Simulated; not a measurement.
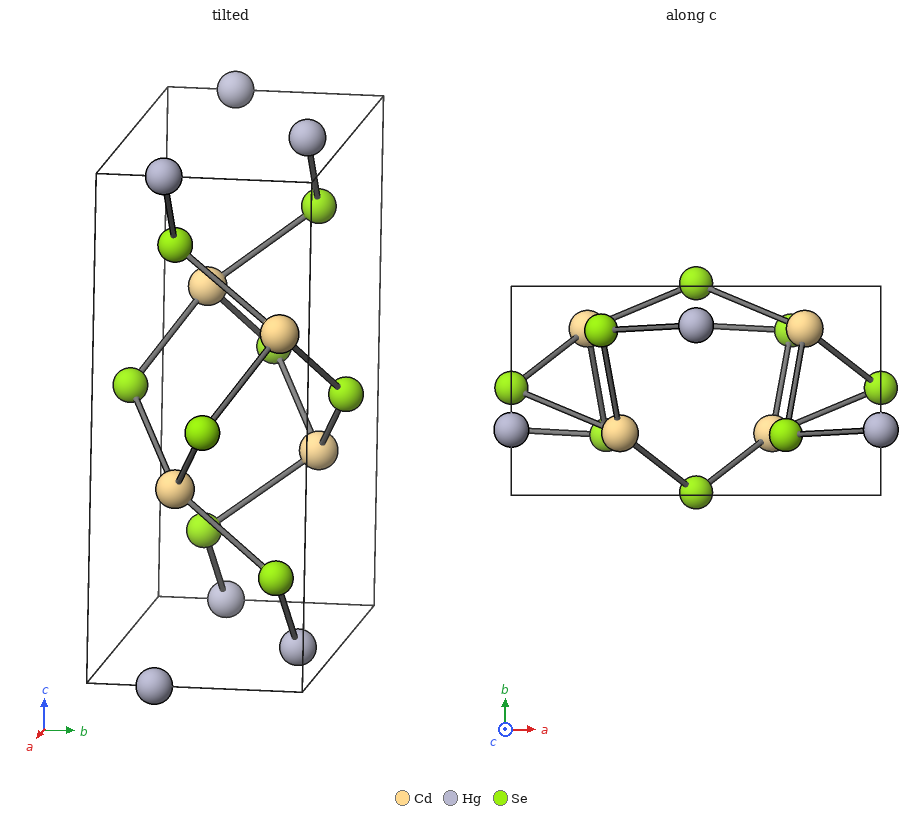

A ball-and-stick rendering, viewed slightly off an axis and along the c axis. Lines trace the edges of the conventional unit cell.

Cd$_{2}$HgSe$_{3}$, space group C2 (No. 5), a = 7.613 Å, b = 4.288 Å, c = 10.049 Å, α = 90.00°, β = 95.76°, γ = 90.00°. The structure comes from a structure type filled with these elements by a generator (whether the compound takes this form wasn't checked). Earlier steps of the study, as a rule a relaxation of our own, may have changed the cell and positions, so they can lie some per cent off the listed ones. It was run through an electronic-structure code as a DFT input.

This one geometry was computed with an electronic-structure code (DFT, plane waves, PAW) at three levels of theory: PBE, r2SCAN and PBE with spin-orbit coupling.

Question: Which level gives the highest pressure at this volume, and what does that say about its equilibrium volume?

Answer: Highest: PBE (0.0 GPa) and PBE with spin-orbit coupling (-0.2 GPa), which points to the largest equilibrium volume. Lowest, with the smallest volume: r2SCAN (-1.7 GPa). Levels within 0.5 GPa of each other can't be told apart.

Question: How does the band gap change with the level of theory?

Answer: PBE with spin-orbit coupling: a gap of 0.64 eV, indirect; PBE: a gap of 0.66 eV, indirect; r2SCAN: a gap of 0.97 eV, indirect.

Question: Collect the results in a table.

Answer:
| level | cutoff (eV) | k-mesh of the run's cell | gap (eV) | pressure (GPa) |
| --- | --- | --- | --- | --- |
| PBE | 420 | 8×8×4 | 0.66 | 0.0 |
| r2SCAN | 500 | 8×8×4 | 0.97 | -1.7 |
| PBE with spin-orbit coupling | 420 | 8×8×4 | 0.64 | -0.2 |

Gaps are taken on the k-mesh, the band path or extra points of each run.

Wall-clock times with 6 atoms in the input: PBE single point, 58 s; r2SCAN single point, 88 s; PBE single point with spin-orbit coupling, 2.6 min. They ran on 4 threads of Intel Xeon 6975P-C (Granite Rapids). Launch command: `dft run input.yaml --threads 4 --pin off --max-ram 8192MiB --backend cpu --events-out ev --progress --plain --runs-dir out`. Each time covers all that its run computed. The hosts were shared, so the times are rough. The program was a development build.
